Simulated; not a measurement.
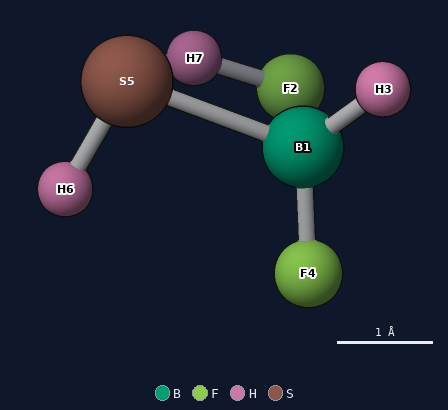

**Figure 1.** The starting structure (ball-and-stick view, seen at a tilt; atoms are numbered from 1 in the order of the input). Bond lengths as drawn: B–F 1.34 Å, B–H 1.19 Å, B–S 2.02 Å, F–H 1.13 Å and H–S 1.35 Å.

**Molecular dynamics, with input and output: BH3SF2 (part 1 of 5)**

System: BH3SF2.
Method: RKS B3LYP/6-31G*.

It belongs to a series of runs on one base structure; here: dynamics from the highest image of the converged band. Figures and captions count atoms from 1; the log counts them from 0 in places.

### Output
```
Engine: dft, aarch64-unknown-linux-gnu
Functional definition: B3LYP
  parameter a0 = 0.2
  parameter ax = 0.72
  parameter ac = 0.81
  exchange = (1 - a0 - ax)*slater_x + ax*b88_x + a0*exact_x
  correlation = (1 - ac)*vwn_rpa_c + ac*lyp_c
715 factors; integrals over basis functions are off by at most 6.5e-4 eV
mean field evaluation 1: about -16993.9564 eV, gradient 3.2e1 eV
mean field evaluation 2: about -16992.7566 eV, gradient 4.5e1 eV
mean field evaluation 4: about -16995.5882 eV, gradient 1.1e0 eV
mean field evaluation 8: about -16995.6040 eV, gradient 3.9e-2 eV
mean field -16995.60396511 eV, -624.5769256836 hartree, gradient 6.3e-6 eV, S^2 0.000000; 0 other end points of the search recorded, 0 dependent functions left out
the calculation of the forces begins
reference -16995.60415437 eV, -624.5769326389 hartree; 21, 21 occupied and 49, 49 virtual orbitals, 715 factors
md step     0: t =     0.00 fs  T =   100.0 K  F+E_penalty+E_count = -16995.60396511 eV  E_kin = 0.064630 eV  conserved = -16995.53933511 eV  (25 SCF iters)
these checks for a lower state are left out or cut short: starts, cluster_reference, orbital_swaps, neighbouring_geometries, increment
715 factors; integrals over basis functions are off by at most 6.5e-4 eV
mean field evaluation 16: about -16995.5903 eV, gradient 3.4e-1 eV
mean field -16995.60337239 eV, -624.5769039016 hartree, gradient 1.4e-5 eV, S^2 0.000000; 0 other end points of the search recorded, 0 dependent functions left out
the calculation of the forces begins
reference -16995.60356175 eV, -624.5769108603 hartree; 21, 21 occupied and 49, 49 virtual orbitals, 715 factors
md step     1: t =     0.50 fs  T =    99.1 K  F+E_penalty+E_count = -16995.60337239 eV  E_kin = 0.064042 eV  conserved = -16995.53933003 eV  (24 SCF iters)
[... from here on the SCF iterations and repeated set-up lines of each step are left out, up to the last step ...]
md step     2: t =     1.00 fs  T =    96.5 K  F+E_penalty+E_count = -16995.60167512 eV  E_kin = 0.062360 eV  conserved = -16995.53931558 eV  (24 SCF iters)
md step     3: t =     1.50 fs  T =    92.5 K  F+E_penalty+E_count = -16995.59910259 eV  E_kin = 0.059808 eV  conserved = -16995.53929500 eV  (24 SCF iters)
md step     4: t =     2.00 fs  T =    87.7 K  F+E_penalty+E_count = -16995.59598148 eV  E_kin = 0.056710 eV  conserved = -16995.53927185 eV  (24 SCF iters)
md step     5: t =     2.50 fs  T =    82.7 K  F+E_penalty+E_count = -16995.59267222 eV  E_kin = 0.053421 eV  conserved = -16995.53925143 eV  (23 SCF iters)
md step     6: t =     3.00 fs  T =    77.8 K  F+E_penalty+E_count = -16995.58949903 eV  E_kin = 0.050262 eV  conserved = -16995.53923659 eV  (23 SCF iters)
md step     7: t =     3.50 fs  T =    73.4 K  F+E_penalty+E_count = -16995.58669803 eV  E_kin = 0.047469 eV  conserved = -16995.53922933 eV  (22 SCF iters)
md step     8: t =     4.00 fs  T =    69.9 K  F+E_penalty+E_count = -16995.58438552 eV  E_kin = 0.045156 eV  conserved = -16995.53922986 eV  (23 SCF iters)
md step     9: t =     4.50 fs  T =    67.0 K  F+E_penalty+E_count = -16995.58255448 eV  E_kin = 0.043318 eV  conserved = -16995.53923665 eV  (23 SCF iters)
md step    10: t =     5.00 fs  T =    64.8 K  F+E_penalty+E_count = -16995.58109879 eV  E_kin = 0.041852 eV  conserved = -16995.53924678 eV  (23 SCF iters)
md step    11: t =     5.50 fs  T =    62.8 K  F+E_penalty+E_count = -16995.57985965 eV  E_kin = 0.040603 eV  conserved = -16995.53925671 eV  (22 SCF iters)
md step    12: t =     6.00 fs  T =    61.0 K  F+E_penalty+E_count = -16995.57868326 eV  E_kin = 0.039420 eV  conserved = -16995.53926279 eV  (23 SCF iters)
md step    13: t =     6.50 fs  T =    59.1 K  F+E_penalty+E_count = -16995.57747730 eV  E_kin = 0.038215 eV  conserved = -16995.53926250 eV  (23 SCF iters)
md step    14: t =     7.00 fs  T =    57.2 K  F+E_penalty+E_count = -16995.57624979 eV  E_kin = 0.036995 eV  conserved = -16995.53925503 eV  (23 SCF iters)
md step    15: t =     7.50 fs  T =    55.5 K  F+E_penalty+E_count = -16995.57511871 eV  E_kin = 0.035877 eV  conserved = -16995.53924203 eV  (23 SCF iters)
md step    16: t =     8.00 fs  T =    54.2 K  F+E_penalty+E_count = -16995.57428537 eV  E_kin = 0.035058 eV  conserved = -16995.53922773 eV  (23 SCF iters)
md step    17: t =     8.50 fs  T =    53.8 K  F+E_penalty+E_count = -16995.57397397 eV  E_kin = 0.034757 eV  conserved = -16995.53921667 eV  (23 SCF iters)
md step    18: t =     9.00 fs  T =    54.4 K  F+E_penalty+E_count = -16995.57435642 eV  E_kin = 0.035143 eV  conserved = -16995.53921337 eV  (22 SCF iters)
md step    19: t =     9.50 fs  T =    56.1 K  F+E_penalty+E_count = -16995.57548232 eV  E_kin = 0.036262 eV  conserved = -16995.53922041 eV  (22 SCF iters)
md step    20: t =    10.00 fs  T =    58.8 K  F+E_penalty+E_count = -16995.57723960 eV  E_kin = 0.038002 eV  conserved = -16995.53923733 eV  (23 SCF iters)
md step    21: t =    10.50 fs  T =    62.0 K  F+E_penalty+E_count = -16995.57936115 eV  E_kin = 0.040100 eV  conserved = -16995.53926065 eV  (26 SCF iters)
md step    22: t =    11.00 fs  T =    65.3 K  F+E_penalty+E_count = -16995.58147782 eV  E_kin = 0.042192 eV  conserved = -16995.53928554 eV  (24 SCF iters)
md step    23: t =    11.50 fs  T =    67.9 K  F+E_penalty+E_count = -16995.58319952 eV  E_kin = 0.043894 eV  conserved = -16995.53930570 eV  (23 SCF iters)
md step    24: t =    12.00 fs  T =    69.5 K  F+E_penalty+E_count = -16995.58420560 eV  E_kin = 0.044889 eV  conserved = -16995.53931703 eV  (24 SCF iters)
md step    25: t =    12.50 fs  T =    69.6 K  F+E_penalty+E_count = -16995.58431317 eV  E_kin = 0.044996 eV  conserved = -16995.53931743 eV  (24 SCF iters)
md step    26: t =    13.00 fs  T =    68.4 K  F+E_penalty+E_count = -16995.58351122 eV  E_kin = 0.044204 eV  conserved = -16995.53930739 eV  (24 SCF iters)
md step    27: t =    13.50 fs  T =    66.0 K  F+E_penalty+E_count = -16995.58195395 eV  E_kin = 0.042664 eV  conserved = -16995.53928953 eV  (24 SCF iters)
md step    28: t =    14.00 fs  T =    62.9 K  F+E_penalty+E_count = -16995.57991927 eV  E_kin = 0.040651 eV  conserved = -16995.53926790 eV  (24 SCF iters)
md step    29: t =    14.50 fs  T =    59.6 K  F+E_penalty+E_count = -16995.57774530 eV  E_kin = 0.038498 eV  conserved = -16995.53924705 eV  (24 SCF iters)
md step    30: t =    15.00 fs  T =    56.5 K  F+E_penalty+E_count = -16995.57576002 eV  E_kin = 0.036529 eV  conserved = -16995.53923073 eV  (24 SCF iters)
md step    31: t =    15.50 fs  T =    54.2 K  F+E_penalty+E_count = -16995.57422015 eV  E_kin = 0.034999 eV  conserved = -16995.53922162 eV  (23 SCF iters)
md step    32: t =    16.00 fs  T =    52.7 K  F+E_penalty+E_count = -16995.57326950 eV  E_kin = 0.034049 eV  conserved = -16995.53922071 eV  (23 SCF iters)
md step    33: t =    16.50 fs  T =    52.1 K  F+E_penalty+E_count = -16995.57292448 eV  E_kin = 0.033698 eV  conserved = -16995.53922679 eV  (22 SCF iters)
md step    34: t =    17.00 fs  T =    52.4 K  F+E_penalty+E_count = -16995.57308989 eV  E_kin = 0.033853 eV  conserved = -16995.53923735 eV  (23 SCF iters)
md step    35: t =    17.50 fs  T =    53.1 K  F+E_penalty+E_count = -16995.57359966 eV  E_kin = 0.034351 eV  conserved = -16995.53924891 eV  (23 SCF iters)
md step    36: t =    18.00 fs  T =    54.2 K  F+E_penalty+E_count = -16995.57427467 eV  E_kin = 0.035017 eV  conserved = -16995.53925738 eV  (23 SCF iters)
md step    37: t =    18.50 fs  T =    55.3 K  F+E_penalty+E_count = -16995.57498605 eV  E_kin = 0.035727 eV  conserved = -16995.53925943 eV  (24 SCF iters)
md step    38: t =    19.00 fs  T =    56.4 K  F+E_penalty+E_count = -16995.57570720 eV  E_kin = 0.036454 eV  conserved = -16995.53925332 eV  (24 SCF iters)
md step    39: t =    19.50 fs  T =    57.7 K  F+E_penalty+E_count = -16995.57654027 eV  E_kin = 0.037301 eV  conserved = -16995.53923958 eV  (23 SCF iters)
md step    40: t =    20.00 fs  T =    59.5 K  F+E_penalty+E_count = -16995.57770628 eV  E_kin = 0.038485 eV  conserved = -16995.53922137 eV  (22 SCF iters)
md step    41: t =    20.50 fs  T =    62.3 K  F+E_penalty+E_count = -16995.57949578 eV  E_kin = 0.040293 eV  conserved = -16995.53920326 eV  (22 SCF iters)
md step    42: t =    21.00 fs  T =    66.5 K  F+E_penalty+E_count = -16995.58219225 eV  E_kin = 0.043001 eV  conserved = -16995.53919132 eV  (23 SCF iters)
md step    43: t =    21.50 fs  T =    72.4 K  F+E_penalty+E_count = -16995.58598424 eV  E_kin = 0.046794 eV  conserved = -16995.53918993 eV  (23 SCF iters)
md step    44: t =    22.00 fs  T =    80.0 K  F+E_penalty+E_count = -16995.59089727 eV  E_kin = 0.051697 eV  conserved = -16995.53920036 eV  (26 SCF iters)
md step    45: t =    22.50 fs  T =    89.0 K  F+E_penalty+E_count = -16995.59676860 eV  E_kin = 0.057547 eV  conserved = -16995.53922163 eV  (23 SCF iters)
md step    46: t =    23.00 fs  T =    99.1 K  F+E_penalty+E_count = -16995.60327088 eV  E_kin = 0.064022 eV  conserved = -16995.53924915 eV  (24 SCF iters)
md step    47: t =    23.50 fs  T =   109.4 K  F+E_penalty+E_count = -16995.60998352 eV  E_kin = 0.070707 eV  conserved = -16995.53927621 eV  (24 SCF iters)
md step    48: t =    24.00 fs  T =   119.4 K  F+E_penalty+E_count = -16995.61648974 eV  E_kin = 0.077192 eV  conserved = -16995.53929738 eV  (24 SCF iters)
md step    49: t =    24.50 fs  T =   128.7 K  F+E_penalty+E_count = -16995.62246666 eV  E_kin = 0.083158 eV  conserved = -16995.53930828 eV  (24 SCF iters)
md step    50: t =    25.00 fs  T =   136.8 K  F+E_penalty+E_count = -16995.62775036 eV  E_kin = 0.088443 eV  conserved = -16995.53930774 eV  (23 SCF iters)
md step    51: t =    25.50 fs  T =   144.0 K  F+E_penalty+E_count = -16995.63235645 eV  E_kin = 0.093059 eV  conserved = -16995.53929718 eV  (24 SCF iters)
md step    52: t =    26.00 fs  T =   150.4 K  F+E_penalty+E_count = -16995.63645797 eV  E_kin = 0.097178 eV  conserved = -16995.53928023 eV  (24 SCF iters)
md step    53: t =    26.50 fs  T =   156.4 K  F+E_penalty+E_count = -16995.64032871 eV  E_kin = 0.101067 eV  conserved = -16995.53926175 eV  (24 SCF iters)
md step    54: t =    27.00 fs  T =   162.5 K  F+E_penalty+E_count = -16995.64426816 eV  E_kin = 0.105022 eV  conserved = -16995.53924606 eV  (24 SCF iters)
md step    55: t =    27.50 fs  T =   169.1 K  F+E_penalty+E_count = -16995.64852860 eV  E_kin = 0.109292 eV  conserved = -16995.53923694 eV  (24 SCF iters)
md step    56: t =    28.00 fs  T =   176.4 K  F+E_penalty+E_count = -16995.65325757 eV  E_kin = 0.114022 eV  conserved = -16995.53923594 eV  (22 SCF iters)
md step    57: t =    28.50 fs  T =   184.5 K  F+E_penalty+E_count = -16995.65847122 eV  E_kin = 0.119228 eV  conserved = -16995.53924286 eV  (22 SCF iters)
md step    58: t =    29.00 fs  T =   193.1 K  F+E_penalty+E_count = -16995.66406025 eV  E_kin = 0.124805 eV  conserved = -16995.53925509 eV  (23 SCF iters)
md step    59: t =    29.50 fs  T =   202.0 K  F+E_penalty+E_count = -16995.66982949 eV  E_kin = 0.130560 eV  conserved = -16995.53926900 eV  (23 SCF iters)
md step    60: t =    30.00 fs  T =   210.9 K  F+E_penalty+E_count = -16995.67555881 eV  E_kin = 0.136279 eV  conserved = -16995.53928004 eV  (23 SCF iters)
md step    61: t =    30.50 fs  T =   219.4 K  F+E_penalty+E_count = -16995.68107410 eV  E_kin = 0.141790 eV  conserved = -16995.53928427 eV  (23 SCF iters)
md step    62: t =    31.00 fs  T =   227.5 K  F+E_penalty+E_count = -16995.68630922 eV  E_kin = 0.147030 eV  conserved = -16995.53927937 eV  (23 SCF iters)
md step    63: t =    31.50 fs  T =   235.3 K  F+E_penalty+E_count = -16995.69134274 eV  E_kin = 0.152077 eV  conserved = -16995.53926540 eV  (22 SCF iters)
md step    64: t =    32.00 fs  T =   243.2 K  F+E_penalty+E_count = -16995.69639560 eV  E_kin = 0.157150 eV  conserved = -16995.53924519 eV  (23 SCF iters)
md step    65: t =    32.50 fs  T =   251.5 K  F+E_penalty+E_count = -16995.70178512 eV  E_kin = 0.162561 eV  conserved = -16995.53922387 eV  (23 SCF iters)
md step    66: t =    33.00 fs  T =   260.9 K  F+E_penalty+E_count = -16995.70784290 eV  E_kin = 0.168635 eV  conserved = -16995.53920837 eV  (24 SCF iters)
md step    67: t =    33.50 fs  T =   271.7 K  F+E_penalty+E_count = -16995.71481410 eV  E_kin = 0.175610 eV  conserved = -16995.53920378 eV  (26 SCF iters)
md step    68: t =    34.00 fs  T =   284.0 K  F+E_penalty+E_count = -16995.72277371 eV  E_kin = 0.183561 eV  conserved = -16995.53921289 eV  (24 SCF iters)
md step    69: t =    34.50 fs  T =   297.6 K  F+E_penalty+E_count = -16995.73158406 eV  E_kin = 0.192350 eV  conserved = -16995.53923433 eV  (24 SCF iters)
md step    70: t =    35.00 fs  T =   312.0 K  F+E_penalty+E_count = -16995.74091464 eV  E_kin = 0.201651 eV  conserved = -16995.53926353 eV  (24 SCF iters)
md step    71: t =    35.50 fs  T =   326.5 K  F+E_penalty+E_count = -16995.75031661 eV  E_kin = 0.211023 eV  conserved = -16995.53929325 eV  (24 SCF iters)
md step    72: t =    36.00 fs  T =   340.4 K  F+E_penalty+E_count = -16995.75933126 eV  E_kin = 0.220014 eV  conserved = -16995.53931733 eV  (23 SCF iters)
md step    73: t =    36.50 fs  T =   353.2 K  F+E_penalty+E_count = -16995.76759015 eV  E_kin = 0.228259 eV  conserved = -16995.53933088 eV  (24 SCF iters)
md step    74: t =    37.00 fs  T =   364.5 K  F+E_penalty+E_count = -16995.77488255 eV  E_kin = 0.235549 eV  conserved = -16995.53933348 eV  (24 SCF iters)
md step    75: t =    37.50 fs  T =   374.2 K  F+E_penalty+E_count = -16995.78116792 eV  E_kin = 0.241841 eV  conserved = -16995.53932713 eV  (23 SCF iters)
md step    76: t =    38.00 fs  T =   382.5 K  F+E_penalty+E_count = -16995.78654599 eV  E_kin = 0.247231 eV  conserved = -16995.53931522 eV  (23 SCF iters)
md step    77: t =    38.50 fs  T =   389.8 K  F+E_penalty+E_count = -16995.79120391 eV  E_kin = 0.251903 eV  conserved = -16995.53930133 eV  (24 SCF iters)
md step    78: t =    39.00 fs  T =   396.2 K  F+E_penalty+E_count = -16995.79536267 eV  E_kin = 0.256075 eV  conserved = -16995.53928792 eV  (24 SCF iters)
md step    79: t =    39.50 fs  T =   402.2 K  F+E_penalty+E_count = -16995.79923742 eV  E_kin = 0.259961 eV  conserved = -16995.53927640 eV  (23 SCF iters)
md step    80: t =    40.00 fs  T =   408.1 K  F+E_penalty+E_count = -16995.80301237 eV  E_kin = 0.263744 eV  conserved = -16995.53926790 eV  (23 SCF iters)
md step    81: t =    40.50 fs  T =   414.0 K  F+E_penalty+E_count = -16995.80682327 eV  E_kin = 0.267560 eV  conserved = -16995.53926334 eV  (23 SCF iters)
md step    82: t =    41.00 fs  T =   420.1 K  F+E_penalty+E_count = -16995.81074292 eV  E_kin = 0.271480 eV  conserved = -16995.53926339 eV  (23 SCF iters)
md step    83: t =    41.50 fs  T =   426.3 K  F+E_penalty+E_count = -16995.81477054 eV  E_kin = 0.275502 eV  conserved = -16995.53926822 eV  (23 SCF iters)
md step    84: t =    42.00 fs  T =   432.5 K  F+E_penalty+E_count = -16995.81883148 eV  E_kin = 0.279555 eV  conserved = -16995.53927665 eV  (23 SCF iters)
md step    85: t =    42.50 fs  T =   438.7 K  F+E_penalty+E_count = -16995.82279651 eV  E_kin = 0.283510 eV  conserved = -16995.53928610 eV  (23 SCF iters)
md step    86: t =    43.00 fs  T =   444.4 K  F+E_penalty+E_count = -16995.82652400 eV  E_kin = 0.287231 eV  conserved = -16995.53929257 eV  (23 SCF iters)
md step    87: t =    43.50 fs  T =   449.7 K  F+E_penalty+E_count = -16995.82992071 eV  E_kin = 0.290629 eV  conserved = -16995.53929185 eV  (23 SCF iters)
md step    88: t =    44.00 fs  T =   454.5 K  F+E_penalty+E_count = -16995.83300521 eV  E_kin = 0.293724 eV  conserved = -16995.53928166 eV  (23 SCF iters)
md step    89: t =    44.50 fs  T =   459.1 K  F+E_penalty+E_count = -16995.83594803 eV  E_kin = 0.296686 eV  conserved = -16995.53926185 eV  (23 SCF iters)
md step    90: t =    45.00 fs  T =   463.9 K  F+E_penalty+E_count = -16995.83906807 eV  E_kin = 0.299832 eV  conserved = -16995.53923614 eV  (26 SCF iters)
md step    91: t =    45.50 fs  T =   469.7 K  F+E_penalty+E_count = -16995.84276958 eV  E_kin = 0.303557 eV  conserved = -16995.53921244 eV  (23 SCF iters)
md step    92: t =    46.00 fs  T =   476.9 K  F+E_penalty+E_count = -16995.84742458 eV  E_kin = 0.308225 eV  conserved = -16995.53919909 eV  (23 SCF iters)
md step    93: t =    46.50 fs  T =   485.9 K  F+E_penalty+E_count = -16995.85323940 eV  E_kin = 0.314037 eV  conserved = -16995.53920269 eV  (23 SCF iters)
md step    94: t =    47.00 fs  T =   496.6 K  F+E_penalty+E_count = -16995.86015258 eV  E_kin = 0.320928 eV  conserved = -16995.53922499 eV  (23 SCF iters)
md step    95: t =    47.50 fs  T =   508.4 K  F+E_penalty+E_count = -16995.86781183 eV  E_kin = 0.328551 eV  conserved = -16995.53926084 eV  (23 SCF iters)
md step    96: t =    48.00 fs  T =   520.4 K  F+E_penalty+E_count = -16995.87565167 eV  E_kin = 0.336351 eV  conserved = -16995.53930050 eV  (23 SCF iters)
md step    97: t =    48.50 fs  T =   531.8 K  F+E_penalty+E_count = -16995.88304615 eV  E_kin = 0.343713 eV  conserved = -16995.53933320 eV  (24 SCF iters)
md step    98: t =    49.00 fs  T =   541.7 K  F+E_penalty+E_count = -16995.88948018 eV  E_kin = 0.350130 eV  conserved = -16995.53935025 eV  (24 SCF iters)
md step    99: t =    49.50 fs  T =   549.8 K  F+E_penalty+E_count = -16995.89467985 eV  E_kin = 0.355331 eV  conserved = -16995.53934932 eV  (24 SCF iters)
md step   100: t =    50.00 fs  T =   556.0 K  F+E_penalty+E_count = -16995.89865412 eV  E_kin = 0.359321 eV  conserved = -16995.53933343 eV  (24 SCF iters)
md step   101: t =    50.50 fs  T =   560.6 K  F+E_penalty+E_count = -16995.90164751 eV  E_kin = 0.362338 eV  conserved = -16995.53930985 eV  (24 SCF iters)
md step   102: t =    51.00 fs  T =   564.4 K  F+E_penalty+E_count = -16995.90402796 eV  E_kin = 0.364741 eV  conserved = -16995.53928692 eV  (24 SCF iters)
md step   103: t =    51.50 fs  T =   567.7 K  F+E_penalty+E_count = -16995.90615595 eV  E_kin = 0.366885 eV  conserved = -16995.53927143 eV  (23 SCF iters)
md step   104: t =    52.00 fs  T =   571.0 K  F+E_penalty+E_count = -16995.90827802 eV  E_kin = 0.369012 eV  conserved = -16995.53926639 eV  (23 SCF iters)
md step   105: t =    52.50 fs  T =   574.4 K  F+E_penalty+E_count = -16995.91047586 eV  E_kin = 0.371205 eV  conserved = -16995.53927121 eV  (24 SCF iters)
md step   106: t =    53.00 fs  T =   577.7 K  F+E_penalty+E_count = -16995.91267731 eV  E_kin = 0.373395 eV  conserved = -16995.53928183 eV  (23 SCF iters)
md step   107: t =    53.50 fs  T =   580.9 K  F+E_penalty+E_count = -16995.91471828 eV  E_kin = 0.375425 eV  conserved = -16995.53929310 eV  (23 SCF iters)
md step   108: t =    54.00 fs  T =   583.5 K  F+E_penalty+E_count = -16995.91642387 eV  E_kin = 0.377123 eV  conserved = -16995.53930066 eV  (23 SCF iters)
md step   109: t =    54.50 fs  T =   585.4 K  F+E_penalty+E_count = -16995.91767651 eV  E_kin = 0.378374 eV  conserved = -16995.53930261 eV  (23 SCF iters)
md step   110: t =    55.00 fs  T =   586.6 K  F+E_penalty+E_count = -16995.91844810 eV  E_kin = 0.379149 eV  conserved = -16995.53929899 eV  (23 SCF iters)
md step   111: t =    55.50 fs  T =   587.2 K  F+E_penalty+E_count = -16995.91879816 eV  E_kin = 0.379507 eV  conserved = -16995.53929110 eV  (23 SCF iters)
md step   112: t =    56.00 fs  T =   587.3 K  F+E_penalty+E_count = -16995.91885577 eV  E_kin = 0.379576 eV  conserved = -16995.53927960 eV  (23 SCF iters)
md step   113: t =    56.50 fs  T =   587.3 K  F+E_penalty+E_count = -16995.91880866 eV  E_kin = 0.379545 eV  conserved = -16995.53926398 eV  (25 SCF iters)
md step   114: t =    57.00 fs  T =   587.4 K  F+E_penalty+E_count = -16995.91890515 eV  E_kin = 0.379660 eV  conserved = -16995.53924513 eV  (23 SCF iters)
md step   115: t =    57.50 fs  T =   588.3 K  F+E_penalty+E_count = -16995.91944638 eV  E_kin = 0.380221 eV  conserved = -16995.53922495 eV  (23 SCF iters)
md step   116: t =    58.00 fs  T =   590.3 K  F+E_penalty+E_count = -16995.92075070 eV  E_kin = 0.381542 eV  conserved = -16995.53920828 eV  (23 SCF iters)
md step   117: t =    58.50 fs  T =   594.0 K  F+E_penalty+E_count = -16995.92307706 eV  E_kin = 0.383876 eV  conserved = -16995.53920142 eV  (23 SCF iters)
md step   118: t =    59.00 fs  T =   599.3 K  F+E_penalty+E_count = -16995.92652919 eV  E_kin = 0.387320 eV  conserved = -16995.53920914 eV  (23 SCF iters)
md step   119: t =    59.50 fs  T =   606.1 K  F+E_penalty+E_count = -16995.93098126 eV  E_kin = 0.391749 eV  conserved = -16995.53923256 eV  (23 SCF iters)
md step   120: t =    60.00 fs  T =   613.9 K  F+E_penalty+E_count = -16995.93606147 eV  E_kin = 0.396794 eV  conserved = -16995.53926772 eV  (23 SCF iters)
```

Run time: the B3LYP/6-31G* dynamics run behind this (7 atoms in its input) needed 6.8 min of wall time on one thread of Arm Neoverse V2, with a peak memory of 0.12 GiB. Command: `dft run input.yaml --threads 1 --pin off --max-ram 2048MiB --backend cpu --events-out ev --progress --plain --runs-dir out`. The host was shared with other jobs. The program was a development build.
